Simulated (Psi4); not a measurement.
# UMP3/6-311+G(d,p) run of C2H2ClSi (SMILES C#C[SiH]Cl)

Aim: the vertical doublet–quartet gap of C2H2ClSi at UMP3/6-311+G**, from 2 runs. 

The calculation is run with Psi4 1.11.

1 further run of the same task is left out (set aside as unsound or not needed).

### Step 1. The molecule

C2H2ClSi has 6 atoms, charge 0, and is taken as a doublet. SMILES: `C#C[SiH]Cl`. The coordinates come from a PBE0-D4/def2-TZVP relaxation.

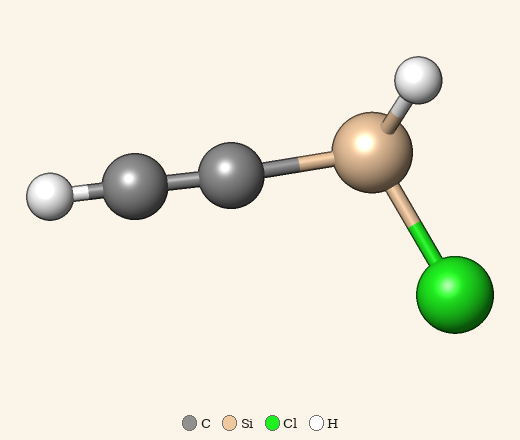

The structure, seen from a chosen angle (carbon grey, silicon light orange, chlorine green, hydrogen white).

### Step 2. A single-point energy at UMP3/6-311+G(d,p)

File c2h2clsi.xyz:

```xyz
6
C2H2ClSi
C      0.714800     0.643200    -1.492400
C      0.338800     0.173700    -0.443400
Si    -0.056100    -0.632400     1.120600
Cl    -1.813800    -1.676600     0.970900
H      1.032800     1.066900    -2.417800
H     -0.174500     0.361200     2.215700
```

File c2h2clsi_ase.py:

```python
import numpy as np
from ase.calculators.psi4 import Psi4
from ase.io import read

mol = read('c2h2clsi.xyz')
calc = Psi4(atoms=mol, method='mp3', basis='6-311+G**', memory='1600MB', num_threads=1, charge=0, multiplicity=2, label='calc', reference='uhf')
calc.psi4.set_options({'puream': True, 'e_convergence': 1e-09, 'd_convergence': 1e-08, 'scf_type': 'pk', 'num_frozen_docc': 12, 'maxiter': 200, 'mp_type': 'conv'})
mol.calc = calc

print(f'energy: {mol.get_potential_energy():.6f} eV')
```

On the command line:

```
python c2h2clsi_ase.py
```

calc.dat:

```text
[...]
  Running in c1 symmetry.
[...]
  Nuclear repulsion =  164.545353785320231
[...]
  Multiplicity = 2
[...]
  Nalpha       = 23
  Nbeta        = 22
[...]
    Number of basis functions: 116
[...]
   @UHF iter   1:  -825.19192071375414   -8.36638e-01   3.64822e-03 ADIIS/DIIS
[...]
   @UHF iter  21:  -825.32128022613847   -8.86757e-12   4.10223e-09 DIIS
[...]
   @S^2 Observed:                8.261443353E-01
[...]
    Orbital Energies [Eh]
    ---------------------
    Alpha Occupied:
       1A   -104.832795     2A    -68.848503     3A    -11.269297
       4A    -11.235179     5A    -10.560503     6A     -8.029135
       7A     -8.026480     8A     -8.025763     9A     -6.192461
      10A     -4.305095    11A     -4.296764    12A     -4.295568
      13A     -1.108341    14A     -1.050322    15A     -0.794506
      16A     -0.724772    17A     -0.583591    18A     -0.545187
      19A     -0.501069    20A     -0.466309    21A     -0.443059
      22A     -0.425448    23A     -0.344149
    Alpha Virtual:
      24A      0.049807    25A      0.061023    26A      0.067011
[...]
  @UHF Final Energy:  -825.32128022613847
   => Energetics <=
    Nuclear Repulsion Energy =            164.5453537853202306
    One-Electron Energy =               -1466.4440027843747885
    Two-Electron Energy =                 476.5773687729160883
    Total Energy =                       -825.3212802261384695
  UHF NO Occupations:
  HONO-2 :   21  A 1.9897554
  HONO-1 :   22  A 1.9740983
[...]
 Multipole Moments:
 ------------------------------------------------------------------------------------
     Multipole            Electronic (a.u.)      Nuclear  (a.u.)        Total (a.u.)
 ------------------------------------------------------------------------------------
 L = 1.  Multiply by 2.5417464519 to convert [e a0] to [Debye]
 Dipole X            :         -2.3211781            3.0317662            0.7105881
 Dipole Y            :         -3.1287831            3.5776988            0.4489157
 Dipole Z            :          1.2656916           -1.5156697           -0.2499782
 Magnitude           :                                                    0.8768978
[...]
	SCS-MP2 Total Energy (a.u.)        :  -825.78105251138368
	SOS-MP2 Total Energy (a.u.)        :  -825.77661318385128
[...]
	SOS-PI-MP2 Total Energy (a.u.)     :  -825.81163879598307
[...]
	MP2 Total Energy (a.u.)            :  -825.78993116644858
[...]
	SCS-MP3 Total Energy (a.u.)        :  -825.78782894260326
[...]
	MP3 Total Energy (a.u.)            :  -825.81703689132689
[...]
```

On the terminal:

```text
energy: -22471.626176 eV
```

It took 44 s on 1 thread of Intel Xeon Platinum 8259CL at 2.50GHz (Skylake/Cascade Lake), shared host; peak memory 1.4 GiB.

### Step 3. The quartet at the same level

File job.py:

```python
import psi4

psi4.set_memory(1600000000)
psi4.set_num_threads(1)
psi4.core.set_output_file('run.log', False)

mol = psi4.geometry("""
0 4
C      0.714800     0.643200    -1.492400
C      0.338800     0.173700    -0.443400
Si    -0.056100    -0.632400     1.120600
Cl    -1.813800    -1.676600     0.970900
H      1.032800     1.066900    -2.417800
H     -0.174500     0.361200     2.215700
symmetry c1
""")

options = {'basis': '6-311+G**', 'reference': 'uhf', 'puream': True, 'e_convergence': 1e-09, 'd_convergence': 1e-08, 'scf_type': 'pk', 'num_frozen_docc': 12, 'maxiter': 200, 'mp_type': 'conv'}
psi4.set_options(options)

e_tot = psi4.energy("mp3", molecule=mol)
print('E =', round(e_tot, 9))
```

On the command line:

```
python job.py
```

run.log:

```text
[...]
  Running in c1 symmetry.
[...]
  Nuclear repulsion =  164.545353785320231
[...]
  Multiplicity = 4
[...]
  Nalpha       = 24
  Nbeta        = 21
[...]
    Number of basis functions: 116
[...]
   @UHF iter   1:  -824.70606273968622   -3.50780e-01   5.56500e-03 ADIIS/DIIS
[...]
   @UHF iter  28:  -825.16477349492061   -8.52651e-11   9.42797e-09 DIIS
[...]
   @S^2 Observed:                3.795872554E+00
[...]
    Orbital Energies [Eh]
    ---------------------
    Alpha Occupied:
       1A   -104.823337     2A    -68.840662     3A    -11.280176
       4A    -11.270443     5A    -10.551583     6A     -8.020713
       7A     -8.017560     8A     -8.016700     9A     -6.183365
      10A     -4.296136    11A     -4.288112    12A     -4.286188
      13A     -1.131883    14A     -1.101571    15A     -0.826073
      16A     -0.735839    17A     -0.600350    18A     -0.595106
      19A     -0.532581    20A     -0.500347    21A     -0.471531
      22A     -0.461228    23A     -0.343192    24A     -0.245533
    Alpha Virtual:
      25A      0.047849    26A      0.065708    27A      0.067539
[...]
  @UHF Final Energy:  -825.16477349492061
   => Energetics <=
    Nuclear Repulsion Energy =            164.5453537853202306
    One-Electron Energy =               -1466.2346540791297684
    Two-Electron Energy =                 476.5245267988888713
    Total Energy =                       -825.1647734949206097
  UHF NO Occupations:
  HONO-2 :   22  A 1.0000000
  HONO-1 :   23  A 1.0000000
[...]
 Multipole Moments:
 ------------------------------------------------------------------------------------
     Multipole            Electronic (a.u.)      Nuclear  (a.u.)        Total (a.u.)
 ------------------------------------------------------------------------------------
 L = 1.  Multiply by 2.5417464519 to convert [e a0] to [Debye]
 Dipole X            :         -2.2361246            3.0317662            0.7956416
 Dipole Y            :         -3.0155920            3.5776988            0.5621068
 Dipole Z            :          1.1034584           -1.5156697           -0.4122113
 Magnitude           :                                                    1.0577938
[...]
	SCS-MP2 Total Energy (a.u.)        :  -825.57621107238106
	SOS-MP2 Total Energy (a.u.)        :  -825.57222605608490
[...]
	SOS-PI-MP2 Total Energy (a.u.)     :  -825.60356856078977
[...]
	MP2 Total Energy (a.u.)            :  -825.58418110497337
[...]
	SCS-MP3 Total Energy (a.u.)        :  -825.58642015853718
[...]
	MP3 Total Energy (a.u.)            :  -825.62501744959786
[...]
```

The script printed:

```text
E = -825.62501745
```

It took 44 s on 1 thread of Intel Xeon Platinum 8259CL at 2.50GHz (Skylake/Cascade Lake), shared host; peak memory 1.4 GiB.

### Step 4. What came out

At UMP3/6-311+G**, 12 core orbitals frozen:

| quantity | value |
| --- | --- |
| doublet: total energy | -825.81704 Eh |
| doublet: HOMO energy (Hartree–Fock orbitals) (highest over α and β) | -9.36 eV |
| doublet: LUMO energy (Hartree–Fock orbitals) (lowest over α and β) | 0.56 eV |
| doublet: correlation energy (12 core orbitals frozen) | -495.8 mEh |
| doublet: ⟨S²⟩ of the reference determinant | 0.826 |
| quartet: total energy | -825.62502 Eh |
| quartet: HOMO energy (Hartree–Fock orbitals) (highest over α and β) | -6.68 eV |
| quartet: LUMO energy (Hartree–Fock orbitals) (lowest over α and β) | -0.45 eV |
| quartet: correlation energy (12 core orbitals frozen) | -460.2 mEh |
| quartet: ⟨S²⟩ of the reference determinant | 3.796 |
| vertical energy of the quartet above the doublet | 5.225 eV |

At this shape the quartet lies 5.23 eV (504 kJ/mol) above the doublet.
